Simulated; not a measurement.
## BeZn2P2 (built on the sites of a database entry of CaZn2P2), mode at Γ of 153.9i cm⁻¹, pattern of space group no. 8: energy from the parent against largest atomic shift, fitted and tested on a withheld row

System: BeZn2P2 (built on the sites of a database entry of CaZn2P2), mode at Γ of 153.9i cm⁻¹, pattern of space group no. 8, 1 Be, 2 Zn and 2 P in the cell. Cell as run: a = 3.732, b = 3.732, c = 6.089 Å, angles 90.0, 90.0, 120.0°, 5 atoms. From the study “BeZn2P2 (built on the sites of a database entry of CaZn2P2): following an unstable mode”.

Method: DFT PBEsol, scalar-relativistic, plane waves, PAW. Settings shared by all rows: cutoff 420 eV, 12×12×6 k-mesh, Methfessel-Paxton occupations, smearing width 0.2 eV. Each path keeps the symmetry of its pattern, so a lower phase may lie along a pattern not tried. The starting cell was built on a prototype and not taken from a measurement, so the phase need not exist.

Computed values, one withheld:

```tsv
largest atomic shift (Å)	energy from the parent (meV/atom)
0	0.00
0.04	-0.14
0.08	-0.54
0.14	?
0.22	-3.23
0.32	-4.49
0.45	-0.13
0.6	24.72
```

Q: Fit the rows given and predict the energy from the parent at largest atomic shift = 0.14 Å.

**Law.** Measured from the parent, where it is zero, the energy is expanded in even powers of the amplitude, as for a mode whose two signs are alike. In symbols, E = c2 u² + c4 u⁴ + c6 u⁶, with energy from the parent in meV/atom.

**Fit.** Least squares on 6 rows gives c2 = -87.2591, c4 = 420.753 and c6 = 34.375.

```tsv
largest atomic shift (Å)	computed	fit	computed − fit
0.04	-0.14	-0.139	-0.001
0.08	-0.54	-0.541	0.001
0.22	-3.23	-3.234	0.004
0.32	-4.49	-4.487	-0.003
0.45	-0.13	-0.131	0.001
0.6	24.72	24.720	0.000
```

The quadratic term is negative, so the parent is unstable along this mode; the fit's minimum lies at u = 0.32 Å, 4.49 meV/atom down.

**Prediction.** At largest atomic shift = 0.14 Å the law predicts -1.548 meV/atom. The computed value is -1.55 meV/atom, within one unit of its last digit of the prediction. The row lies between fitted rows, so this is an interpolation. The miss is of the size of the rounding of the printed values.

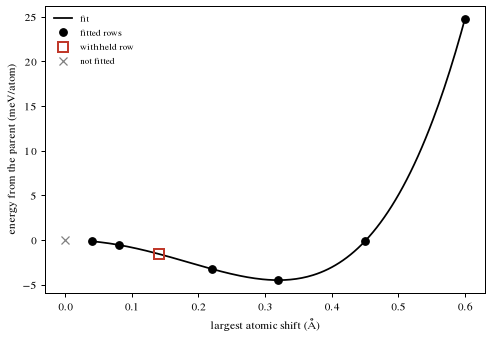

The rows, the fitted law and the withheld row.

Wall times in the study that this comes from, which may hold more runs than are used here (PBEsol, BeZn2P2, 5 atoms, cutoff 420 eV), all on 8 threads of Intel Xeon Platinum 8488C (Sapphire Rapids), shared host:

| run | k-mesh | q-mesh | runs | wall time |
| --- | --- | --- | --- | --- |
| SCF | 6×6×4 | – | 1 | 1.6 s |
| cell relaxation | 6×6×4 | – | 1 | 2.9 s |
| cell relaxation | 12×12×6 | – | 3 | 4.8 s to 1.8 min each |
| DFPT phonons | 12×12×6 | – | 1 | 32 s |
| DFPT phonons | 12×12×6 | 3×3×2 | 1 | 6.6 min |
| SCF | 12×12×6 | – | 17 | 1.2 to 8.4 s each |
| cell relaxation | 10×10×6 | – | 1 | 11 s |
| DFPT phonons | 10×10×6 | – | 1 | 61 s |

[Logs are printed without paths, hosts, clocks, repeated set-up lines and the standing remarks that a program may print on its own settings, such as how far it seeks lower states.]

[Hosts, paths, dates, database ids (printed as entryN), source tags and the programs' standing remarks are cut or masked in the printed files.]
